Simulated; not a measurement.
# Simulated STM of Fe monolayer on Mo(110), started antiferromagnetic, part 4 of 4

Aim: Tersoff-Hamann images and vacuum spectra of Fe monolayer on Mo(110), started antiferromagnetic.

Plane-wave DFT, PBE, built-in PAW (the session's first sound run).

So far, work function, upper face (eV): step 2 (relaxing the slab, PBE) 4.26; step 3 (images and spectra, PBE) 4.26; step 4 (another functional: hamiltonian.xc = "r2scan") 4.18; step 5 (another functional: hamiltonian.xc = "lda") 4.61.

In doubt: warnings of the run leave room for a lower electronic state, so energies may not be the lowest and differences between runs may mislead.

## 6. A changed input

This step: plane-wave DFT, PBE, built-in PAW; Tersoff-Hamann images.

A run with a changed input: it repeats the earlier run that gave the images with kpoints.mp_grid.grid from [14, 20, 1] to [4, 5, 1]; its output block differs too.

Input file input.yaml:

```yaml
crystal:
  lattice:
    - [4.4547727215, 0.0, 0.0]
    - [0.0, 3.15, 0.0]
    - [0.0, 0.0, 25.718626612]
  atoms:
    - { symbol: Mo, position: [0.0, 0.0, 0.330499763] }
    - { symbol: Mo, position: [0.5, 0.5, 0.330499763] }
    - { symbol: Mo, position: [0.0, 0.5, 0.4171057235] }
    - { symbol: Mo, position: [0.5, 0.0, 0.4171057235] }
    - { symbol: Mo, position: [0.0, 0.0, 0.5041356637] }
    - { symbol: Mo, position: [0.5, 0.5, 0.5041356687] }
    - { symbol: Mo, position: [0.0, 0.5, 0.5918554044] }
    - { symbol: Mo, position: [0.5, 0.0, 0.5918554097] }
    - { symbol: Fe, position: [0.0, 0.0, 0.6662017982], spin: 3.0 }
    - { symbol: Fe, position: [0.5, 0.5, 0.6662018009], spin: -3.0 }
magnetization:
  spin_polarized: true
kpoints:
  mp_grid: { grid: [4, 5, 1] }
hamiltonian:
  xc: pbe
scf:
  occupations: { method: fermi_dirac, width: 0.05 }
  convergence: { dr2_threshold: 1.0e-09 }
  n_extra_bands: 22
efield:
  axis: 3
  dipole_correction: true
  ramp_position: 0.97
  ramp_width: 0.06
output:
  band_densities: [{ e_range: [-0.4, 0] }, { e_range: [0, 0.4] }]
  write_potential: true
  write_density: true
  volumetric_format: npy
```

Launch:

```bash
dft run input.yaml --threads 4 --pin off --max-ram 12288MiB --backend cpu --events-out ev --progress --plain --runs-dir out
```

Numbers of over 12 decimals in the logs are rounded to 6 here.

The program printed:

```text
[...]
Crystal: 10 atoms, lattice volume = 360.898 Å³
Basis set: ecut = 420 eV, 7065 PW (Γ)
Bands: 94, of which v1, the nominal top of the filled ones, is band 72 counted from 1 (71 counted from 0)
Symmetry: 4 space group operations
k-points: 9 of 20
[...]
Starting moments: Σ|m| = 6 μB on 2 of 10 sites
[...]
SCF iter   1: F=—  HF=-48609.010028 eV  |F-HF|=—  |Δ(HF+E_count)|=         —  Δρ=3.38e-2 (↑3.38e-2 ↓3.38e-2)  dr2=5.98e1  dr2_m=2.12e-1  M=0.001 μB ∫|m|=5.668 μB  β_m=0.30  ethr=3.10e-3  p=-0.000 e·Å  D=-1.65e-6 V/Å  ΔV_dip=0.00 eV  dr2_dipole=1.46e1  V_vac-E_F(+/−)=6.42/6.42 eV  ⟨swp⟩=7.4  Hψ=7054  notcnv=0  defer=46
[...]
SCF iter  18: F=-48603.825119 eV  HF=-48603.825119 eV  |F-HF|=1.38e-10  |Δ(HF+E_count)|=  5.17e-10  Δρ=1.40e-7 (↑1.40e-7 ↓1.23e-7)  dr2=1.68e-10  dr2_m=4.05e-11  M=-0.000 μB ∫|m|=5.905 μB  ethr=1.00e-12  p=0.017 e·Å  D=8.68e-3 V/Å  ΔV_dip=-0.22 eV  dr2_dipole=3.72e-11  V_vac-E_F(+/−)=4.32/4.54 eV  ⟨swp⟩=11.2  Hψ=5043  notcnv=0
SCF 1 converged in 18 iterations: F = -48603.825119 eV  dr2 = 1.68e-10
[...]
SCF converged after 18 iterations
Magnetization: -0.0000 μB (72.0000 up, 72.0000 down)
Absolute magnetization: 5.9082 μB (∫|ρ↑−ρ↓|, with the PAW one-centre terms)
[...]
Per-site moments (μB) at R_I (Å): [(0.052976, 1.125292), (-0.052977, 1.125292), (-0.027902, 1.125292), (0.027902, 1.125292), (0.036132, 1.125292), (-0.036132, 1.125292), (-0.133835, 1.021860), (0.133835, 1.021860), (2.408514, 1.021860), (-2.408514, 1.021860)]
Free energy (F): -48603.825119 eV
[...]
Internal energy: -48603.748801 eV  (E = F + TS)
E sigma→0 (E₀):  -48603.786960 eV
Entropy (-TS):   -0.076317 eV (-7.632 meV/atom)
Fermi energy:    5.956082 eV
Dipole field:    D = 0.008690 V/Å  (p = 0.017331 e·Å, saw-weighted, corrected)
Work function:   Φ+ = 4.3195 eV   Φ− = 4.5430 eV
[...]
--- Band table (eV; the first three rows and the last of 18) ---
  k-point 0 ↑: bands = [... 68 lower, 5.7077, 5.7677, 6.2630, 6.5038, 6.7277, 6.7509, 6.8009, 6.9524, ... 18 higher]
  k-point 1 ↑: bands = [... 68 lower, 5.3754, 5.5846, 5.7716, 6.0782, 6.2238, 6.5592, 6.6243, 6.8250, ... 18 higher]
  k-point 2 ↑: bands = [... 68 lower, 4.8519, 5.0970, 5.1382, 5.4192, 5.5096, 6.0259, 6.0486, 6.4501, ... 18 higher]
  k-point 8 ↓: bands = [... 68 lower, 5.9193, 6.0725, 6.3337, 6.5101, 6.6701, 6.7457, 7.1271, 7.3064, ... 18 higher]
--- Band densities, each state counted as filled ---
  window                                       electrons  max residual (eV)  cut levels
  e_range: [-0.4, 0]                 2.000000 + 2.000000             3.4e-6           0
  e_range: [0, 0.4]                  2.150000 + 2.150000             1.6e-5           0
```

The job ended after 41 s (4 threads of Arm Neoverse V1, shared host; peak memory 1.4 GiB; 2.6 min of CPU time).

```tsv
quantity	this run	earlier run	difference
work function, upper face (eV)	4.320	4.260	0.059
work function, lower face (eV)	4.543	4.615	-0.072
dipole along the normal (e·Å)	0.01733	0.02749	-0.010
decay constant at -0.4 V (Å⁻¹)	1.176	1.175	0.0010
corrugation at -0.4 V, setpoint from 3 Å (Å)	0.04339	0.08070	-0.037
corrugation at -0.4 V, setpoint from 3 Å, polarised tip (Å)	0.2362	0.1896	0.047
decay constant at +0.4 V (Å⁻¹)	1.069	1.029	0.040
corrugation at +0.4 V, setpoint from 3 Å (Å)	0.02577	0.02816	-0.0024
```

What moves beyond 0.01 in its unit (for the dipole 0.5 % and 5e-5 e·Å, for corrugations under 0.1 Å a tenth of their size): dipole along the normal (-0.0102 e·Å), work function, lower face (-0.0717 eV), work function, upper face (+0.0593 eV), corrugation at -0.4 V, setpoint from 3 Å, polarised tip (+0.0466 Å) and corrugation at -0.4 V, setpoint from 3 Å (-0.0373 Å), among others.

The change shows in the results, which are not taken further.

## 7. A changed input

This step: plane-wave DFT, PBE, built-in PAW; Tersoff-Hamann images, but for the change named below.

Another changed input: it repeats the earlier run that gave the images with crystal.symmetry to detect: false and hamiltonian.dispersion to d3bj; its output block differs too.

Changes to input.yaml since step 6:

```diff
@@ -16,2 +16,3 @@
     - { symbol: Fe, position: [0.5, 0.5, 0.6662018009], spin: -3.0 }
+  symmetry: { detect: false }
 magnetization:
@@ -19,5 +20,6 @@
 kpoints:
-  mp_grid: { grid: [4, 5, 1] }
+  mp_grid: { grid: [14, 20, 1] }
 hamiltonian:
   xc: pbe
+  dispersion: d3bj
 scf:
```

The program printed:

```text
[...]
Crystal: 10 atoms, lattice volume = 360.898 Å³
Basis set: ecut = 420 eV, 7065 PW (Γ)
Bands: 94, of which v1, the nominal top of the filled ones, is band 72 counted from 1 (71 counted from 0)
Symmetry: 1 space group operations
k-points: 142 of 280 (time reversal used)
[...]
Starting moments: Σ|m| = 6 μB on 2 of 10 sites
[...]
SCF iter   1: F=—  HF=-48614.075841 eV  |F-HF|=—  |Δ(HF+E_count)|=         —  Δρ=3.39e-2 (↑3.39e-2 ↓3.39e-2)  dr2=6.04e1  dr2_m=2.27e-1  M=-0.001 μB ∫|m|=5.645 μB  β_m=0.30  ethr=3.10e-3  p=-0.000 e·Å  D=-1.65e-6 V/Å  ΔV_dip=0.00 eV  dr2_dipole=1.52e1  V_vac-E_F(+/−)=6.40/6.40 eV  ⟨swp⟩=7.7  Hψ=113377  notcnv=0  defer=846
[...]
SCF iter  16: F=-48608.873013 eV  HF=-48608.873013 eV  |F-HF|=1.67e-10  |Δ(HF+E_count)|=  7.57e-10  Δρ=1.57e-7 (↑1.33e-7 ↓1.57e-7)  dr2=5.15e-10  dr2_m=3.43e-11  M=0.000 μB ∫|m|=5.916 μB  ethr=1.00e-12  p=0.027 e·Å  D=1.38e-2 V/Å  ΔV_dip=-0.35 eV  dr2_dipole=8.48e-11  V_vac-E_F(+/−)=4.26/4.61 eV  ⟨swp⟩=10.8  Hψ=123372  notcnv=0
WARN: dispersion: an atom stands within reach of a switch of its C6 between two reference coordination numbers of its element: through that C6 alone, e_disp changes by 0.025 eV or more while the distances to its neighbours run over a stretch of 0.05 Å that contains this geometry (sites counted from 0 in the run's list of atoms or, in a supercell that it derives, in that cell's: here a list of 10) — site 8 (Fe): coordination number 5.834 (about 5.33 to 6.34 with every neighbour 0.05 Å farther or nearer), switch near 5.393 between the references 9.138 (weight 1.00) and 1.648 (weight 0.00), e_disp changing by some 0.18 eV; [rest of the remark cut]
SCF 1 converged in 16 iterations: F = -48608.873013 eV  dr2 = 5.15e-10
[...]
SCF converged after 16 iterations
Magnetization: 0.0000 μB (72.0000 up, 72.0000 down)
Absolute magnetization: 5.9204 μB (∫|ρ↑−ρ↓|, with the PAW one-centre terms)
[...]
Per-site moments (μB) at R_I (Å): [(0.086313, 1.125292), (-0.086313, 1.125292), (-0.028194, 1.125292), (0.028194, 1.125292), (0.032791, 1.125292), (-0.032791, 1.125292), (-0.134193, 1.021860), (0.134193, 1.021860), (2.382546, 1.021860), (-2.382546, 1.021860)]
Free energy (F): -48608.873013 eV
[...]
Internal energy: -48608.791654 eV  (E = F + TS)
E sigma→0 (E₀):  -48608.832334 eV
Entropy (-TS):   -0.081359 eV (-8.136 meV/atom)
Fermi energy:    5.964846 eV
Dipole field:    D = 0.013793 V/Å  (p = 0.027510 e·Å, saw-weighted, corrected)
Work function:   Φ+ = 4.2601 eV   Φ− = 4.6148 eV
[...]
--- Band table (eV; the first three rows and the last of 284) ---
  k-point 0 ↑: bands = [... 68 lower, 5.6934, 5.7640, 6.2452, 6.4945, 6.7261, 6.7447, 6.7956, 6.9619, ... 18 higher]
  k-point 1 ↑: bands = [... 68 lower, 5.7007, 5.7418, 6.2206, 6.4165, 6.6562, 6.6565, 6.9077, 7.0049, ... 18 higher]
  k-point 2 ↑: bands = [... 68 lower, 5.6717, 5.6859, 6.1331, 6.2896, 6.5261, 6.5853, 6.7787, 7.0346, ... 18 higher]
  k-point 141 ↓: bands = [... 68 lower, 6.1600, 6.2483, 6.4358, 6.6215, 7.2888, 7.3717, 7.5005, 7.5080, ... 18 higher]
--- Band densities, each state counted as filled ---
  window                                       electrons  max residual (eV)  cut levels
  e_range: [-0.4, 0]                 1.975000 + 1.975000             4.6e-6           0
  e_range: [0, 0.4]                  2.246429 + 2.246429             2.3e-5           0
```

The job ended after 11 min (4 threads; peak memory 8.4 GiB).

Numbers from this step:

- energy at zero smearing: -48608.8323 eV
- work function, upper face: 4.260 eV
- work function, lower face: 4.615 eV
- dipole along the normal: 0.02751 e·Å
- decay constant at -0.4 V: 1.175 Å⁻¹
- decay constant at +0.4 V: 1.029 Å⁻¹
- step between the vacuum levels: -0.3547 eV

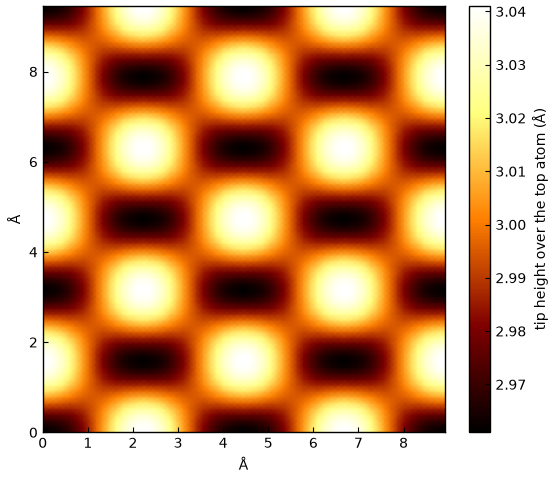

Tip height over the top atom over a1 and a2. Constant current at the density 1.247e-04 e/Å^3, sample bias -0.4 V. The cell is repeated, with its origin at the lower left corner.

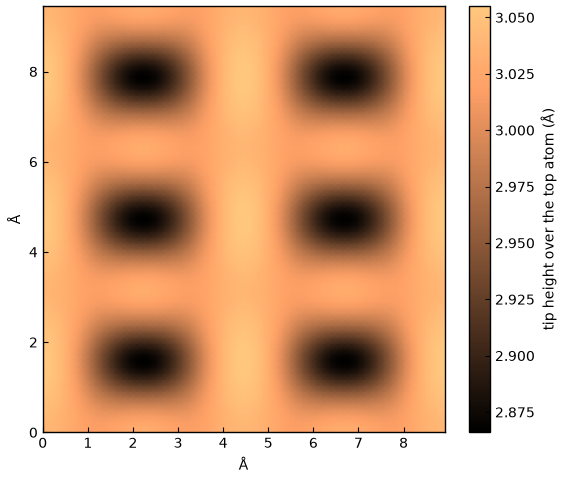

Tip height over the top atom over a1 and a2. Constant current at the density 1.247e-04 e/Å^3, sample bias -0.4 V, tip polarisation 0.4 along the up spin. The cell is repeated, with its origin at the lower left corner.

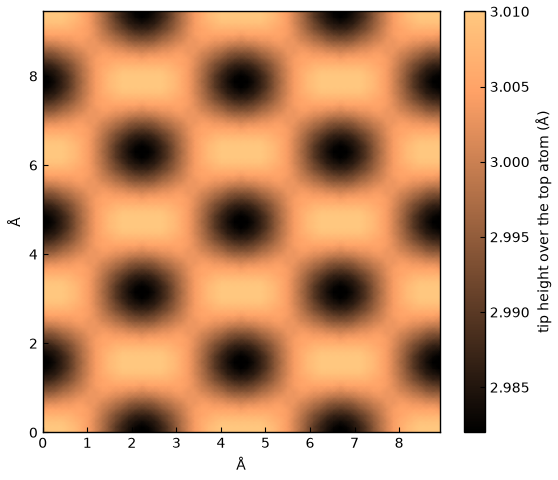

Tip height over the top atom over a1 and a2. Constant current at the density 3.234e-04 e/Å^3, sample bias +0.4 V. The cell is repeated, with its origin at the lower left corner.

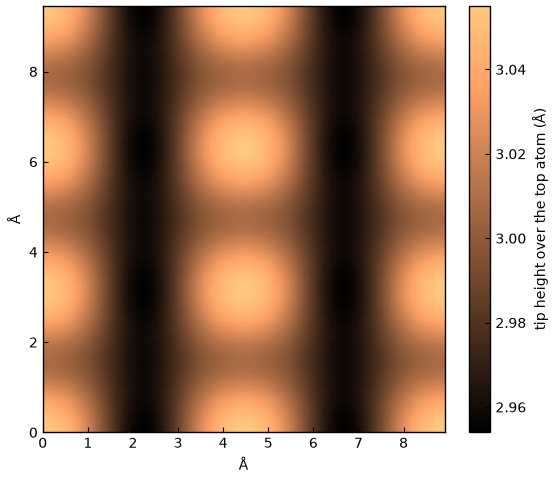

Tip height over the top atom over a1 and a2. Constant current at the density 3.234e-04 e/Å^3, sample bias +0.4 V, tip polarisation 0.4 along the up spin. The cell is repeated, with its origin at the lower left corner.

```tsv
quantity	this run	earlier run	difference
work function, upper face (eV)	4.260	4.260	-9.8e-5
work function, lower face (eV)	4.615	4.615	1.2e-4
dipole along the normal (e·Å)	0.02751	0.02749	1.7e-5
decay constant at -0.4 V (Å⁻¹)	1.175	1.175	-4.7e-7
corrugation at -0.4 V, setpoint from 3 Å (Å)	0.08070	0.08070	-5.3e-7
corrugation at -0.4 V, setpoint from 3 Å, polarised tip (Å)	0.1896	0.1896	-4.6e-7
decay constant at +0.4 V (Å⁻¹)	1.029	1.029	-3.3e-7
corrugation at +0.4 V, setpoint from 3 Å (Å)	0.02816	0.02816	-1.2e-7
```

Nothing in the table moves by 0.01 in its unit (for the dipole 0.5 % and 5e-5 e·Å). The run took 16 SCF cycles against 17.

## 8. Results

| Item | Value |
| --- | --- |
| work function | 4.26 eV |
| filled states, sample bias -0.05 V, setpoint the mean density at 3 Å | corrugation 0.034 Å, highest over Mo |
| filled states, sample bias -0.05 V, setpoint the mean density at 4.5 Å | corrugation 0.0088 Å, too flat to name a site |
| filled states, sample bias -0.4 V, setpoint the mean density at 3 Å | corrugation 0.081 Å, highest over Mo |
| filled states, sample bias -0.4 V, setpoint the mean density at 4.5 Å | corrugation 0.024 Å, highest over Mo |
| filled states, sample bias -1.2 V, setpoint the mean density at 3 Å | corrugation 0.0086 Å, too flat to name a site |
| filled states, sample bias -1.2 V, setpoint the mean density at 4.5 Å | corrugation 0.0049 Å, too flat to name a site |
| empty states, sample bias +0.05 V, setpoint the mean density at 3 Å | corrugation 0.011 Å, highest 1.4 Å off the nearest upper atom (Fe) |
| empty states, sample bias +0.05 V, setpoint the mean density at 4.5 Å | corrugation 0.0031 Å, too flat to name a site |
| empty states, sample bias +0.4 V, setpoint the mean density at 3 Å | corrugation 0.028 Å, highest over Fe |
| empty states, sample bias +0.4 V, setpoint the mean density at 4.5 Å | corrugation 0.0038 Å, too flat to name a site |
| empty states, sample bias +1.2 V, setpoint the mean density at 3 Å | corrugation 0.048 Å, highest over Fe |
| empty states, sample bias +1.2 V, setpoint the mean density at 4.5 Å | corrugation 0.0064 Å, too flat to name a site |

In words: The bright spots lie over Mo in the filled states and over a site between the upper atoms or, by bias and height, over Fe in the empty states, with corrugations from 0.0031 to 0.081 Å. Between 3 and 5 Å the density falls as exp(−2κz) with κ from 0.96 to 1.20 Å⁻¹, so the current drops by a factor of 6.8 to 11 per ångström. A spin-polarised tip changes the corrugation; over all biases run the largest change is from 0.0086 to 0.20 Å. Atoms of opposite moment, alike to a plain tip, then look different. Windows of 0.1 eV or less hold few states of the mesh, so their images are sensitive to sampling. The Tersoff-Hamann model takes an s-wave tip and leaves out forces between tip and sample. The in-plane cell was held at the value typed in, not relaxed. The program found another magnetic order that lies lower in at least one run, so the order shown is not the ground state. Spin-orbit coupling is left out, which matters for the bands of elements this heavy. The program flags that a lower electronic or magnetic state may exist in some of these runs, so differences between them are in doubt.

[Logs are printed without paths, hosts, clocks, repeated set-up lines and the standing remarks that a program may print on its own settings, such as how far it seeks lower states.]

[Hosts, paths, dates, database ids (printed as entryN), source tags and the programs' standing remarks are cut or masked in the printed files.]
